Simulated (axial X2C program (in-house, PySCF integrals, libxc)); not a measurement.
**Relativistic diatomic calculation for IZr**

System: IZr, single determinant with Ω = 3/2.
Method: BHandHLYP, two-component X2C with atomic mean-field Coulomb and Gaunt terms, I dyall-cv3z, Zr dyall-cv3z (cores contracted) (axial X2C program (in-house, PySCF integrals, libxc)).

### The input
```
{"zs": [53, 40], "q": 0, "bas": ["dyall-cv3z", "dyall-cv3z"], "levels": ["PBE0", "HF", "r2SCAN0", "BHandHLYP", "TPSS"], "cc": true, "r0": 2.87, "thr": -2.0, "nmax": 140}
```

The line is the task of a batch: nuclear charges, charge, bases, the levels to run, a first guess of the distance and further settings. This report covers BHandHLYP with spin-orbit coupling. The log is that of the reference distance 2.733 Å.

Launched within a batch (the task file carries these settings):
```bash
python <driver script> task.json out
```

### Output
```
two-component X2C + atomic mean field  BHandHLYP
basis functions 285  fitting functions 1364  grid points 5807
iter        total energy     max residual
   1     -10709.700641415     9.22e-02
   2     -10709.703894940     3.88e-03
   3     -10709.704005923     3.77e-03
   4     -10709.704281787     7.35e-04
   5     -10709.704307586     4.22e-04
   6     -10709.704326608     2.30e-04
   7     -10709.704336961     2.06e-04
   8     -10709.704343521     1.84e-04
   9     -10709.704350886     1.47e-04
  10     -10709.704355326     1.18e-04
  11     -10709.704359858     8.23e-05
  12     -10709.704363830     4.17e-05
  13     -10709.704366179     2.44e-05
  14     -10709.704366436     1.77e-05
  15     -10709.704366535     1.15e-05
  16     -10709.704366592     4.00e-06
  17     -10709.704366599     1.83e-06
  18     -10709.704366599     7.80e-07
converged
one-electron -15531.49029714  Coulomb 4715.53662855  exact exchange -146.65894385  xc functional -151.65164665  nuclear repulsion 410.48506665  atomic mean-field constant -5.92517415
```

### The points of the curve

```csv
R (Å),E (hartree),"dipole (D; origin at the first atom, positive when the second is positive)",highest filled (eV),lowest empty (eV)
2.378,–,–,−4.98,−1.28
2.487,−10709.688203,2.88,−5.33,−1.64
2.569,−10709.697088,3.36,−5.52,−1.76
2.651,−10709.702225,3.75,−5.66,−1.84
2.733,−10709.704367,4.14,−5.72,−1.92
2.829,−10709.704025,4.60,−5.81,−2.01
2.924,−10709.701473,5.08,−5.89,−2.11
3.047,−10709.696012,5.71,−6.01,−2.24
3.198,−10709.687354,6.51,−6.14,−2.41
3.416,−10709.673095,7.68,−6.32,−2.65
3.717,−10709.653472,9.23,−6.48,−2.97
4.099,−10709.631708,10.62,−6.31,−3.31
```

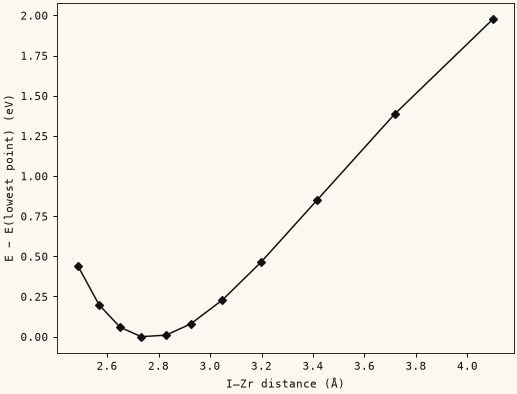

**Figure 1.** Energy at 11 bond lengths, for one set of occupations held fixed; the line joins the points. A polynomial of degree 6 through 8 points gives rₑ = 2.767 Å, ωₑ = 205.2 cm⁻¹, ωₑxₑ = 0.44 cm⁻¹ and Bₑ = 0.04183 cm⁻¹. The minimum lies 3.03 eV below I + Zr, each computed as one determinant at the same level. 1 further points did not converge.

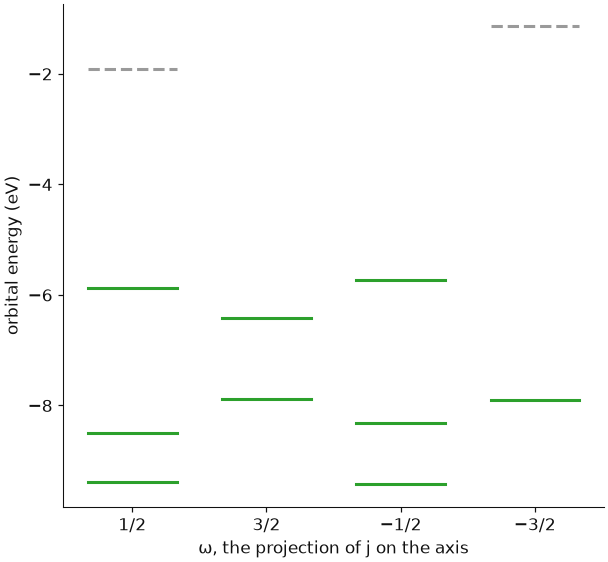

**Figure 2.** Orbital energies near the frontier at 2.73 Å, filled (solid) and empty (dashed). The highest filled spinor (−1/2; 67 % Zr s, 22 % Zr d) lies at −5.72 eV, the lowest empty one (1/2; 76 % Zr s, 15 % Zr p) at −1.92 eV.

### Key numbers

- outcome: converged
- bond length rₑ: 2.767 Å
- ωₑ: 205.2 cm⁻¹
- energy at the minimum: −10709.70455 hartree
- depth below the fragments: 3.03 eV
- hardware: 2 threads of Intel Xeon @ 2.50GHz (Skylake/Cascade Lake), 189 GiB of memory available, shared host
- wall time: 91 s (CPU time 3 min)

### Notes

Caveats: some points did not converge.
